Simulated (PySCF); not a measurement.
# Run report: H2F4, excited-state calculation

The run: excited-state calculation of H2F4. Method and program: TDDFT CAM-B3LYP/def2-SVPD, vertical, gas phase, core orbitals frozen in the response (PySCF 2.14.0).

The geometry comes from this level: PBE0-D3(BJ)/def2-SVPD.

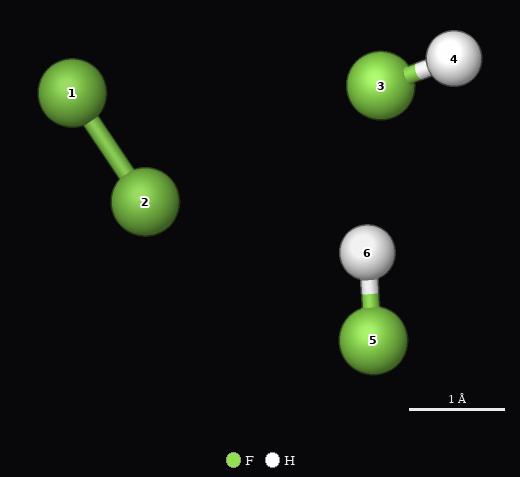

*The structure as given in the input (ball-and-stick view, seen at a tilt; atoms are numbered from 1 in the order of the input).*

Bond lengths as drawn: F–F 1.38 Å and F–H 0.92 to 0.93 Å.

## Input file
```
{"job": {"kind": "uv", "xc": "CAM-B3LYP", "basis": "def2-SVPD", "nstates": 6, "ntriplets": 2}, "charge": 0, "multiplicity": 1, "parts": [{"atoms": "0-1", "charge": 0, "multiplicity": 1}, {"atoms": "2-3", "charge": 0, "multiplicity": 1}, {"atoms": "4-5", "charge": 0, "multiplicity": 1}]}
F      0.772712    -0.319124     0.150732
F     -0.327811     0.132197    -0.546556
F     -2.163792     0.546255     1.912644
H     -2.767677     0.706900     2.592116
F     -2.994360     1.532776    -0.460817
H     -2.626539     1.169773     0.310610
```

The first line tells a small driver script what to run in PySCF; the rest is the geometry in Å.

Launch command:
```bash
OMP_NUM_THREADS=1 python <driver script> task.json out
```

## Log
```
coarse grid: 5584 points
cycle   1  E = -399.9148084617  dE = -9.420e-02  |g| = 6.552e-01  |ddm| = 1.988e+00
cycle   2  E = -399.9148471551  dE = -3.869e-05  |g| = 7.038e-01  |ddm| = 7.981e-01
cycle   3  E = -399.9878742875  dE = -7.303e-02  |g| = 7.172e-02  |ddm| = 3.852e-01
cycle   4  E = -399.9885736342  dE = -6.993e-04  |g| = 1.098e-02  |ddm| = 4.294e-02
cycle   5  E = -399.9885877728  dE = -1.414e-05  |g| = 6.865e-03  |ddm| = 1.081e-02
cycle   6  E = -399.9885942184  dE = -6.446e-06  |g| = 2.360e-03  |ddm| = 4.293e-03
final grid: 57160 points
cycle   7  E = -400.0291265599  dE = -2.387e-05  |g| = 4.515e-03  |ddm| = 1.421e-02
cycle   8  E = -400.0291210869  dE =  5.473e-06  |g| = 7.566e-03  |ddm| = 5.731e-03
cycle   9  E = -400.0291299356  dE = -8.849e-06  |g| = 5.689e-04  |ddm| = 3.660e-03
cycle  10  E = -400.0291299795  dE = -4.387e-08  |g| = 2.778e-04  |ddm| = 4.562e-04
cycle  11  E = -400.0291299928  dE = -1.328e-08  |g| = 4.290e-05  |ddm| = 1.774e-04
cycle  12  E = -400.0291299932  dE = -3.552e-10  |g| = 1.316e-05  |ddm| = 3.725e-05
converged SCF energy = -400.0291299932

Static polarisability (au): isotropic 19.578, principal 15.586 18.780 24.367

Singlet excitations
state   eV       nm        f      main configurations
  1   4.8372    256.3   0.00004   H-2->L 0.92
  2   4.8446    255.9   0.00008   H-3->L 0.89
  3   7.9539    155.9   0.00433   H->L 0.93
  4   7.9639    155.7   0.01227   H-1->L 0.93
  5   8.7165    142.2   0.00000   H-8->L 0.65, H-7->L 0.34
  6   8.7261    142.1   0.00013   H-7->L 0.64, H-8->L 0.33

Triplet excitations (Tamm-Dancoff, eV): 3.3763 3.3852

== part 1 alone, relaxed ==
coarse grid: 2176 points
cycle   1  E = -199.2798207429  dE =  4.267e-02  |g| = 3.018e-01  |ddm| = 1.378e+00
cycle   2  E = -199.2910337310  dE = -1.121e-02  |g| = 1.627e-01  |ddm| = 2.452e-01
cycle   3  E = -199.2945808203  dE = -3.547e-03  |g| = 2.356e-02  |ddm| = 8.217e-02
cycle   4  E = -199.2946617371  dE = -8.092e-05  |g| = 5.700e-03  |ddm| = 1.723e-02
cycle   5  E = -199.2946672160  dE = -5.479e-06  |g| = 3.165e-04  |ddm| = 3.806e-03
final grid: 23208 points
cycle   6  E = -199.3152856179  dE = -9.196e-07  |g| = 9.114e-04  |ddm| = 2.901e-03
cycle   7  E = -199.3152856816  dE = -6.370e-08  |g| = 7.052e-04  |ddm| = 1.023e-03
cycle   8  E = -199.3152857560  dE = -7.440e-08  |g| = 3.745e-05  |ddm| = 4.079e-04
cycle   9  E = -199.3152857562  dE = -2.444e-10  |g| = 8.832e-06  |ddm| = 3.413e-05
converged SCF energy = -199.3152857562

Static polarisability (au): isotropic 8.183, principal 6.217 6.217 12.116

Singlet excitations
state   eV       nm        f      main configurations
  1   4.8368    256.3   0.00005   H->L 0.96
  2   4.8368    256.3   0.00005   H-1->L 0.96
  3   8.7227    142.1   0.00000   H-2->L 0.97
  4   8.7227    142.1   0.00000   H-3->L 0.97
  5  12.8590     96.4   0.00000   H-1->L+2 0.55, H->L+2 0.41
  6  12.8590     96.4   0.00000   H->L+2 0.55, H-1->L+2 0.41

Triplet excitations (Tamm-Dancoff, eV): 3.3758 3.3758

== part 2 alone, relaxed ==
coarse grid: 1712 points
cycle   1  E = -100.3088934862  dE = -7.942e-02  |g| = 4.318e-01  |ddm| = 9.644e-01
cycle   2  E = -100.2998022087  dE =  9.091e-03  |g| = 5.288e-01  |ddm| = 5.316e-01
cycle   3  E = -100.3421560565  dE = -4.235e-02  |g| = 2.567e-02  |ddm| = 2.649e-01
cycle   4  E = -100.3422466388  dE = -9.058e-05  |g| = 2.784e-03  |ddm| = 1.656e-02
cycle   5  E = -100.3422480730  dE = -1.434e-06  |g| = 2.937e-04  |ddm| = 3.459e-03
final grid: 16976 points
cycle   6  E = -100.3516265950  dE = -1.084e-05  |g| = 1.030e-03  |ddm| = 6.977e-03
cycle   7  E = -100.3516267109  dE = -1.159e-07  |g| = 9.836e-04  |ddm| = 9.471e-04
cycle   8  E = -100.3516268557  dE = -1.448e-07  |g| = 1.488e-04  |ddm| = 5.755e-04
cycle   9  E = -100.3516268612  dE = -5.522e-09  |g| = 9.316e-06  |ddm| = 1.061e-04
cycle  10  E = -100.3516268612  dE = -5.606e-11  |g| = 1.647e-06  |ddm| = 1.511e-05
converged SCF energy = -100.3516268612

Static polarisability (au): isotropic 5.534, principal 5.071 5.071 6.460

Singlet excitations
state   eV       nm        f      main configurations
  1  10.1167    122.6   0.03175   H-1->L 0.95
  2  10.1167    122.6   0.03175   H->L 0.95
  3  13.9705     88.7   0.13326   H-2->L 0.81, H-1->L+2 0.08, H->L+3 0.08
  4  14.0456     88.3   0.00000   H->L+2 0.49, H-1->L+3 0.49
  5  14.1217     87.8   0.00000   H->L+3 0.50, H-1->L+2 0.50
  6  14.1217     87.8   0.00000   H-1->L+3 0.50, H->L+2 0.50

Triplet excitations (Tamm-Dancoff, eV): 9.6059 9.6059
```

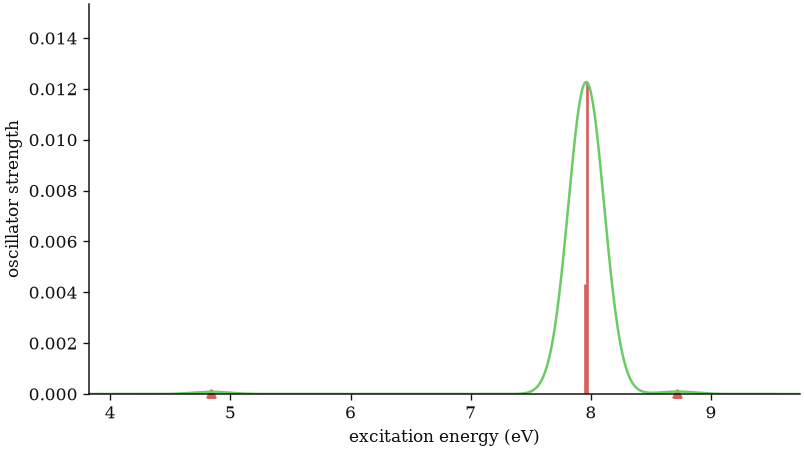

*Computed excitations as sticks (degenerate states added up, dark ones marked on the axis), with a Gaussian envelope of 0.35 eV full width at half maximum, scaled to the tallest.*

Of the 6 states the lowest lies at 4.84 eV (f = 0.000); the strongest line is at 7.96 eV, or 156 nm (f = 0.012).

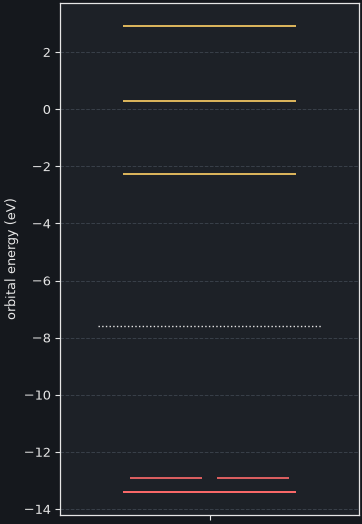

*Orbital energies near the frontier; the dotted line parts filled from empty levels, and levels within 0.02 eV of each other stand side by side.*

Highest filled −12.92 eV, lowest empty −2.28 eV, 10.64 eV apart.

## Results in brief

```tsv
quantity	value
outcome	converged
total energy	−400.029130 hartree
HOMO	−12.92 eV
LUMO	−2.28 eV
dipole moment	3.47 D
mean polarisability	19.58 a.u.
lowest singlet excitation	4.84 eV
hardware	1 CPU thread, shared host
wall time	7.1 s
peak memory	0.48 GiB
```

Hardware: one thread of Arm Neoverse V1. The machine was shared with other jobs.
